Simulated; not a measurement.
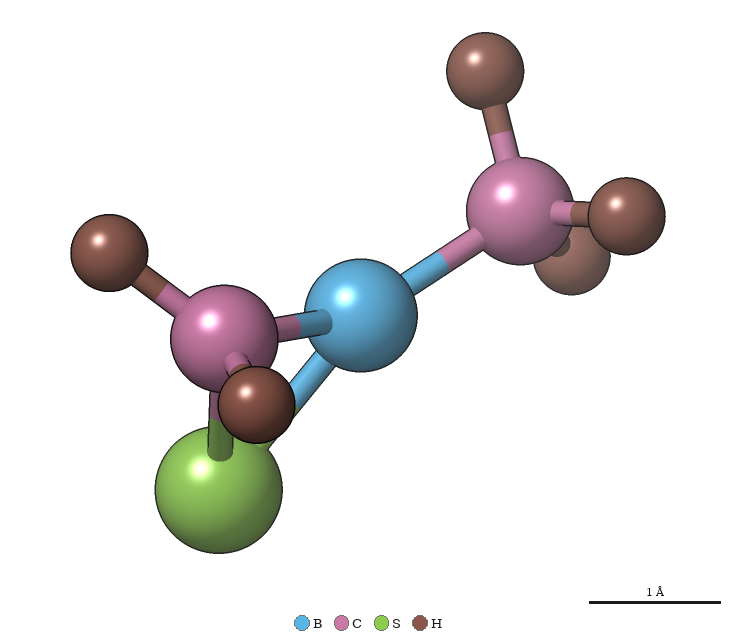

Rendered structure (ball-and-stick style).

The computed structure is the end point of a PBE-D4/def2-SVP optimisation. No frequency run is at hand to confirm it as a minimum.

What does the picture show?

Formula C2H5BS. This geometry has Cs symmetry. Coordination, clear cases only: 1 C tetrahedral.

Time and hardware: a run of the calculation behind this (9 atoms in its input) took 15 s of wall time on 2 threads of Intel Xeon Platinum 8259CL. The host was shared, so the time is rough. The program was a development build.
